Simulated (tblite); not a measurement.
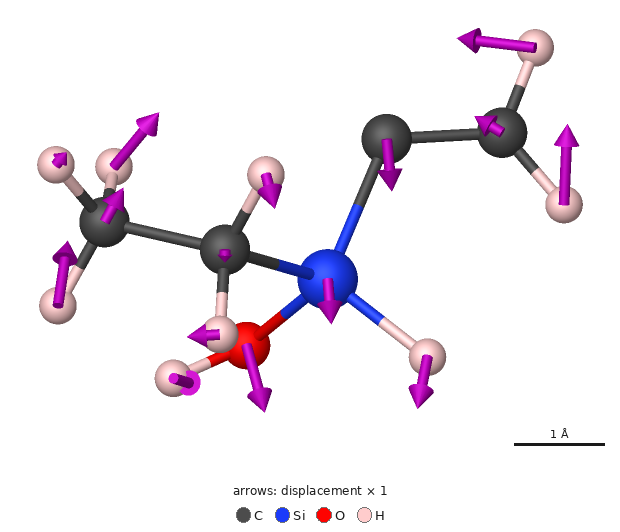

This is a relaxation of C$_{4}$H$_{9}$OSi (multiplicity 2). The starting structure is drawn; purple arrows show the displacements, at their true length. The two geometries are superimposed by the best rigid fit.

A ball-and-stick model, seen at a tilt.

Level of theory: GFN2-xTB geometry optimisation, gas phase (tblite 0.8.0). 

### What did the optimiser do to the structure, and how much energy did it gain?

The atom that moves furthest after the best rigid fit is an H atom (0.94 Å). Largest moves by element: H 0.94 Å, O 0.85 Å, C 0.59 Å, Si 0.52 Å. Among the contacts that change: O–Si 1.738 → 1.631 Å, C–C 1.327 → 1.291 Å, H–O 0.986 → 0.953 Å, C–H 1.114 → 1.088 Å. Bond angles that change, for instance: C–C–Si 118.8° → 154.7°, Si–O–H 106.2° → 121.3°, O–Si–H 110.0° → 99.5°. Among other motions, groups turn about O–Si by about 75°, C–Si by about 25°, C–C by about 20°. After 169 geometry steps the energy has fallen by 82.4 kJ/mol. The run took 0.75 s on 1 thread of Arm Neoverse V2, with other jobs on the host.
